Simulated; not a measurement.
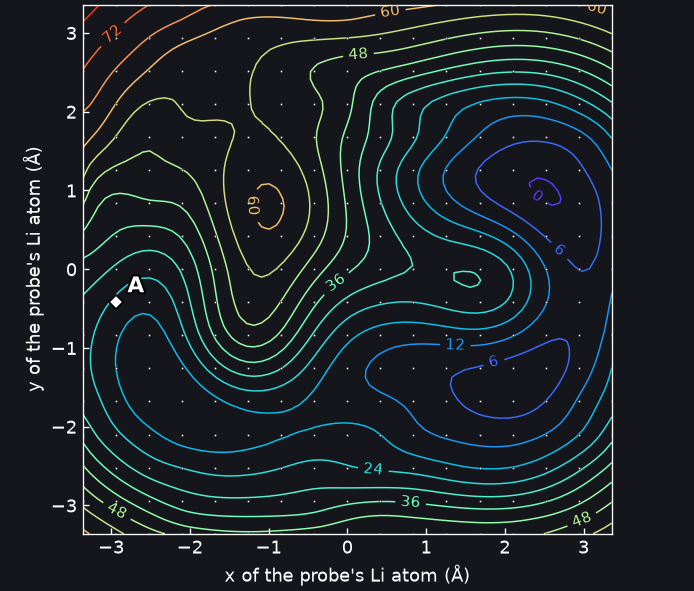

CHBS₂ (SMILES S=C1BS1) with the probe Li+. 
- The probe is moved over a plane parallel to the molecule's main plane, 2.10 Å above it.
- First axis: x of the probe's Li atom. Second axis: y of the probe's Li atom.
- Nothing is relaxed (molecule and probe rigid).
- Grid: 17 × 17 points.
- Points are written as (first, second).
- All energies are given in kJ/mol relative to the lowest grid point.
- Level of theory: RKS PBE-D4/def2-SVP.

Drawn: contour lines labelled in kJ/mol, dots at the grid points, the point A. Between grid points the surface is interpolated.

Is A at rest? If not, where is it pushed?

A, at (−2.94 Å, −0.42 Å), is not a stationary point. The computed force is 0.21 eV/Å in the plane, pointing down and right in the picture (components 0.16 and −0.13 eV/Å).

Time and hardware: the run behind this (6 atoms in its input) took 14 min (wall time) on one thread of Arm Neoverse V1. The host was shared, and the program was a development build.
